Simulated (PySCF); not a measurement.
System: C₄H₁₂FNSi₂.

```yaml
atoms:
  - { symbol: C, position_ang: [2.0298, -1.0869, -0.7256] }
  - { symbol: N, position_ang: [0.8887, -0.2739, -1.0833] }
  - { symbol: C, position_ang: [0.0770, 0.2227, 0.0207] }
  - { symbol: C, position_ang: [0.8675, 1.0574, 1.0325] }
  - { symbol: C, position_ang: [-1.0847, 1.0696, -0.5878] }
  - { symbol: Si, position_ang: [-2.6211, 0.0162, -0.1368] }
  - { symbol: F, position_ang: [-3.5866, 0.8308, 0.8901] }
  - { symbol: Si, position_ang: [-0.9430, -1.2514, 0.8162] }
  - { symbol: H, position_ang: [1.6999, -1.8919, -0.0694] }
  - { symbol: H, position_ang: [2.8374, -0.5398, -0.2186] }
  - { symbol: H, position_ang: [2.4358, -1.5271, -1.6371] }
  - { symbol: H, position_ang: [1.2041, 0.5070, -1.6552] }
  - { symbol: H, position_ang: [1.6266, 0.4568, 1.5305] }
  - { symbol: H, position_ang: [0.1974, 1.4498, 1.7944] }
  - { symbol: H, position_ang: [1.3599, 1.8979, 0.5389] }
  - { symbol: H, position_ang: [-1.1028, 2.0736, -0.1634] }
  - { symbol: H, position_ang: [-0.9383, 1.1893, -1.6609] }
  - { symbol: H, position_ang: [-3.5660, -0.2677, -1.2103] }
  - { symbol: H, position_ang: [-0.6532, -2.5733, 0.2526] }
  - { symbol: H, position_ang: [-0.7333, -1.3483, 2.2694] }
```

Geometry: GFN2-xTB.

These are results of PySCF 2.14.0, PBE0/pcSseg-1, SCF density, gas phase, non-relativistic, not measurements.

Question: Predict the electron density and electron localisation function between the atoms.

Answer: C–N (1.45 Å): ρ at the midpoint is about 1.9 e/Å³; the ELF peaks at about 0.95 between the atoms, as expected for localised, covalent bonding.
C–C (1.56 Å): ρ is about 1.5 e/Å³ halfway; the ELF peaks at about 0.95 between the atoms (a covalent bond).

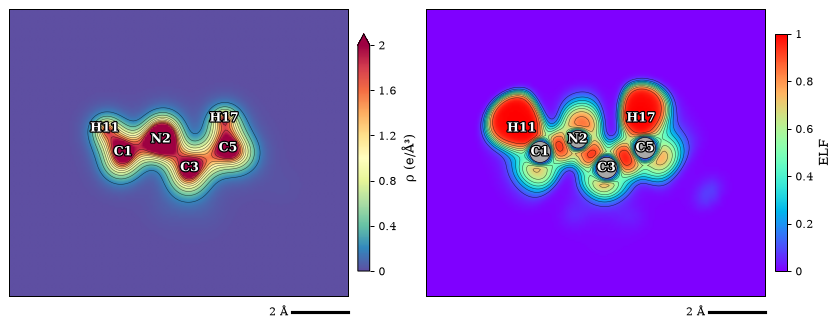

Computed electron density and electron localisation function on the plane of atoms C1, N2 and C3, in this order. Grey discs cover the atomic cores in the ELF map. 

Run time: the PBE0/pcSseg-1 NMR shielding run behind this (20 atoms in its input) needed 54 s on one thread of Arm Neoverse V1, with a peak memory of 0.98 GiB. The host was shared with other jobs, which can slow a run.
